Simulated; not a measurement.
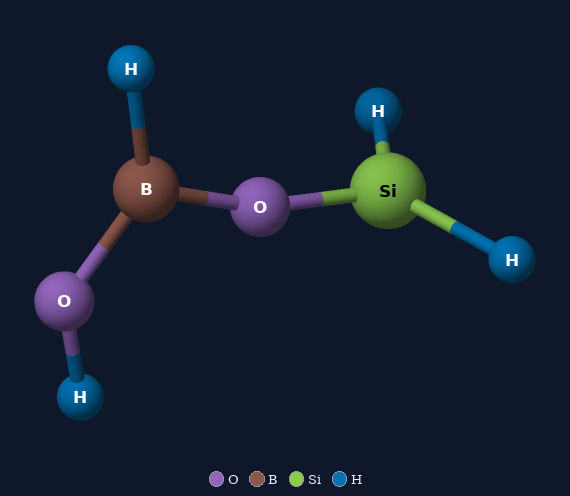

The picture shows the input geometry.

Input:

```yaml
crystal:
  periodic: [false, false, false]
  atoms:
    - {symbol: O, position_ang: [0.918954, 1.300651, -0.862406]}
    - {symbol: B, position_ang: [0.705260, 0.790108, 0.251283]}
    - {symbol: O, position_ang: [-0.075492, -0.096494, 0.092399]}
    - {symbol: Si, position_ang: [-0.844118, -1.074515, 0.260133]}
    - {symbol: H, position_ang: [0.548747, 1.082377, -1.797606]}
    - {symbol: H, position_ang: [1.134306, 1.025616, 1.425849]}
    - {symbol: H, position_ang: [-2.263079, -0.633529, 0.510231]}
    - {symbol: H, position_ang: [-0.124578, -2.394213, 0.120116]}
basis:
  gaussian: {orbitals: def2-SVP}
total_charge: 1
hamiltonian: {xc: pbe, dispersion: d4}
relax: {f_tol: 0.03, max_steps: 250}
```

It was started with:

```sh
dft run in.yaml --threads 2 --pin off --events-out ev --progress --plain --max-ram 4352MiB
```

What the program printed (its end):

```
mean field -12691.98275994 eV, -466.4217634929 hartree, gradient 1.4e-5 eV, S^2 0.000000; 1 other end points of the search recorded, 0 dependent functions left out
the calculation of the forces begins
reference -12691.98279431 eV, -466.4217647560 hartree; 19, 19 occupied and 61, 61 virtual orbitals, 868 factors
Total energy: -12692.09305943 eV, -466.4258169243 hartree
Atom 0 at     1.182967     1.640646    -0.936710 Å, force    -0.008113    -0.016692    -0.016402 eV/Å
Atom 1 at     0.842351     0.977168     0.159735 Å, force    -0.013982     0.005732    -0.003979 eV/Å
Atom 2 at    -0.084264    -0.121830     0.106780 Å, force     0.015394     0.010758    -0.005831 eV/Å
Atom 3 at    -1.055044    -1.351104     0.347911 Å, force    -0.010982    -0.009546    -0.000289 eV/Å
Atom 4 at     0.803813     1.381474    -1.798480 Å, force     0.003806     0.003788     0.015321 eV/Å
Atom 5 at     1.273546     1.245975     1.252890 Å, force     0.008114     0.000608     0.012814 eV/Å
Atom 6 at    -2.486231    -1.054807     0.622857 Å, force     0.003775     0.001761    -0.000943 eV/Å
Atom 7 at    -0.477138    -2.717521     0.245015 Å, force     0.001987     0.003592    -0.000691 eV/Å
Dipole moment:    -0.769051    -0.929320     0.000138 e Å
```

Cost: the run behind this (8 atoms in its input) took 8.5 s of wall time on 2 threads of Arm Neoverse V2. The host was shared with other jobs. The program was a development build.
